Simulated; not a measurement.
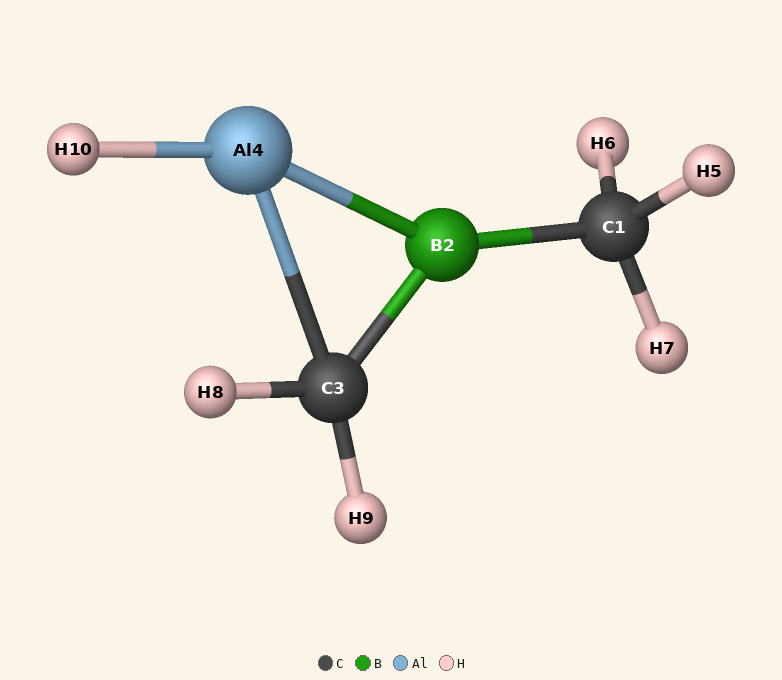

Harmonic vibrations computed with RKS PBE0-D4/def2-TZVP at a stationary point of the same level.

Q: Minimum or transition state?

A: A minimum: no imaginary frequency, and the lowest mode lies at 102 cm⁻¹.

Q: List the wavenumbers.

A: 24 modes: 102, 172, 234, 396, 406, 472, 480, 530, 767, 828, 852, 892, 1028, 1300, 1393, 1452, 1460, 1564, 1907, 2909, 3035, 3107, 3111, 3112 cm⁻¹.

Timing: a run of the PBE0-D4/def2-TZVP vibrational analysis behind this (10 atoms in its input) needed 2.8 min on 2 threads of Arm Neoverse V1. The host was shared, and the program was a development build.
